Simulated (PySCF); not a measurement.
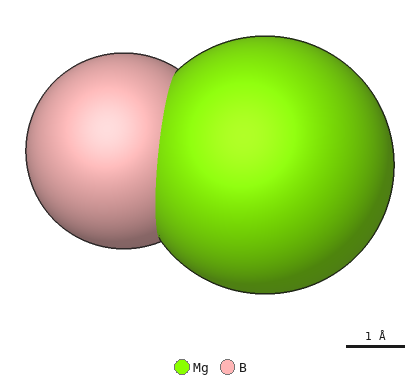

A diatomic species, drawn at its SCS-MP2/def2-SVP (ROHF) bond length. The species is neutral and a spin doublet. Singly occupied orbitals: π↑. Program: PySCF 2.14.0; Mg def2-SVP, B def2-SVP; non-relativistic.

Give the equilibrium distance, the harmonic wavenumber and the dissociation energy to ground-configuration atoms with B97-3/def2-SVP (UKS); CCSD/def2-SVP (ROHF); HSE06/def2-SVP (UKS); M06-2X/def2-SVP (UKS); MP2/def2-SVP (ROHF); PBE/def2-SVP (UKS); PBE0/def2-SVP (UKS); SCS-MP2/def2-SVP (ROHF); TPSS/def2-SVP (UKS).

The species is MgB.

```csv
level,r_e (Å),ω_e (cm⁻¹),D_e (eV)
B97-3/def2-SVP (UKS),2.405,338,0.57
CCSD/def2-SVP (ROHF),2.446,301,0.25
HSE06/def2-SVP (UKS),2.383,361,0.70
M06-2X/def2-SVP (UKS),2.376,344,0.51
MP2/def2-SVP (ROHF),2.468,270,0.23
PBE/def2-SVP (UKS),2.399,362,0.87
PBE0/def2-SVP (UKS),2.379,366,0.70
SCS-MP2/def2-SVP (ROHF),2.500,240,0.16
TPSS/def2-SVP (UKS),2.394,363,0.76
```

The determinant isn't a pure spin state (⟨S²⟩ up to 1.12).
